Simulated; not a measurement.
# CH3NSi: what the fields show

```xyz
6

Si   -0.3288    0.1563    0.4128
C     1.4099   -0.6705   -1.7698
N     0.7110   -0.3383   -0.8906
H    -0.4972    1.6221    0.3210
H    -1.6211   -0.5418    0.2457
H     0.3263   -0.2281    1.6810
```

The product side of a reaction path; geometry: PBE0-D4/def2-TZVP.

Theory: RKS PBE0-D4/def2-TZVPP.

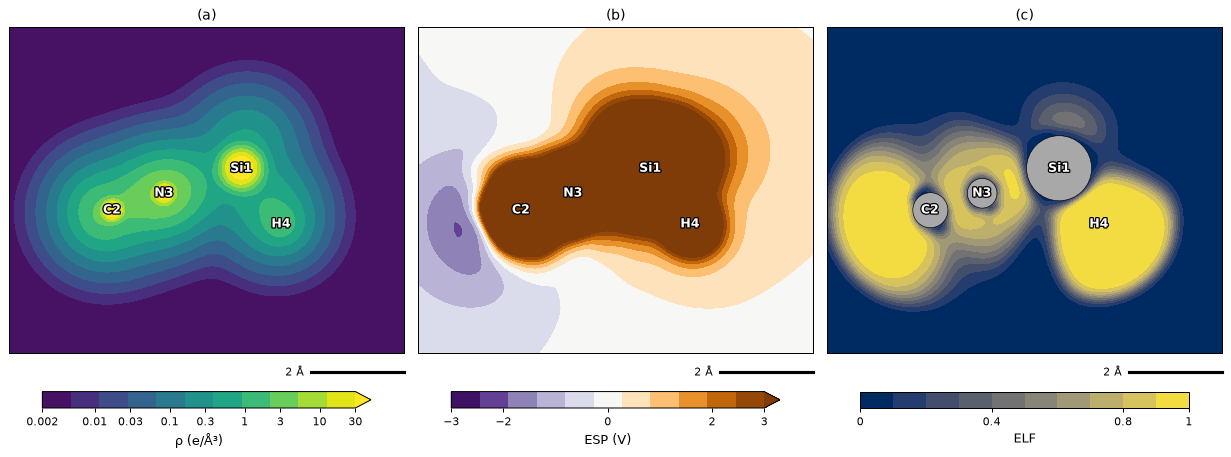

Figure 1. (a) electron density; (b) electrostatic potential; (c) ELF on the plane of atoms N3, Si1 and H4. Grey discs cover the atomic cores in the ELF map.

Q: Interpret the plot.

A: The section cuts through Si, C, N and H sites.
C–N (1.17 Å): ρ is about 3.5 e/Å³ halfway; the ELF peaks at about 0.90 between the atoms: a short, multiple covalent bond.
Si–N (1.74 Å): ρ is about 1 e/Å³ halfway; the ELF peaks at about 0.90 between the atoms (a shared but strongly polarised pair).
Si–H (1.48 Å): ρ is about 0.83 e/Å³ halfway; the ELF climbs to about 1 towards the hydrogen, as it does in any bond to H.
The ELF also peaks beside C2, away from the bonds: lone-pair regions.
In this plane, outside the dense part of the molecule, the potential is most negative (−1.9 V) near C2.

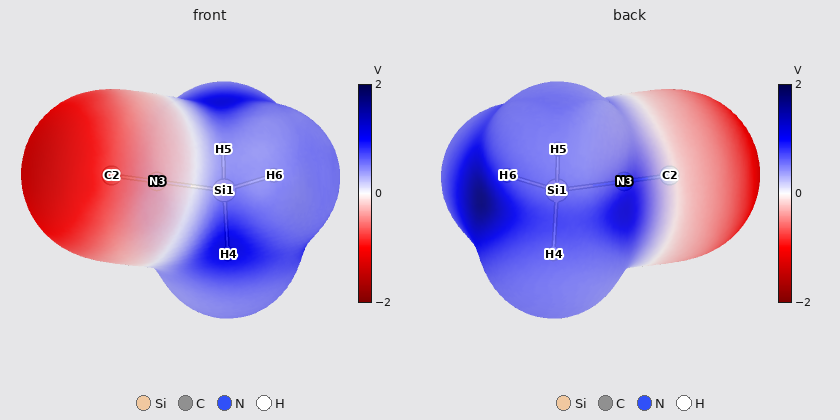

Figure 2. The electrostatic potential painted on the density surface at 0.001 e/bohr³, seen from the front and from behind; the colour scale runs from red (negative) to blue (positive).

Q: Describe the electrostatic potential map.

A: The most negative region (about −1.4 V) lies over C2, the most positive (about +1.6 V) over Si1.

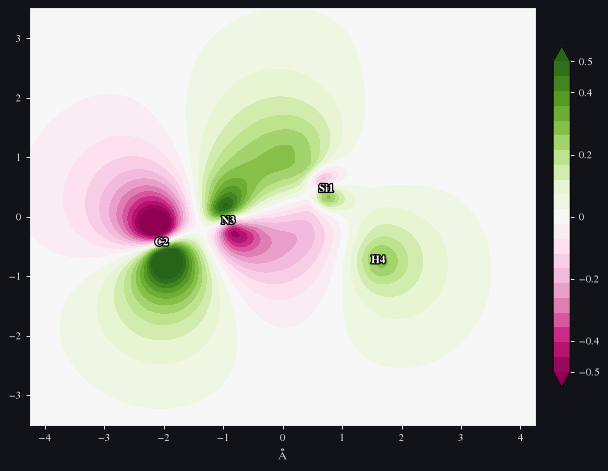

Figure 3. The LUMO on the plane of atoms N3, Si1 and H4 (values in Å⁻³ᐟ²; the overall sign is arbitrary).

Q: Describe this orbital and give its energy.

A: Its weight (Hirshfeld) is mainly on C2 (about 50 %), Si1 (about 20 %) and N3 (about 20 %). It is one of a degenerate set, so its orientation is arbitrary. Its energy is −0.29 eV.

Run time: the PBE0-D4/def2-TZVPP run behind this (6 atoms in its input) took 1.4 s (wall time) on 2 threads of Arm Neoverse V1. Command: `dft run in.yaml --threads 2 --pin off --events-out ev --progress --plain --max-ram 4352MiB`. The host was shared, and the program was a development build.
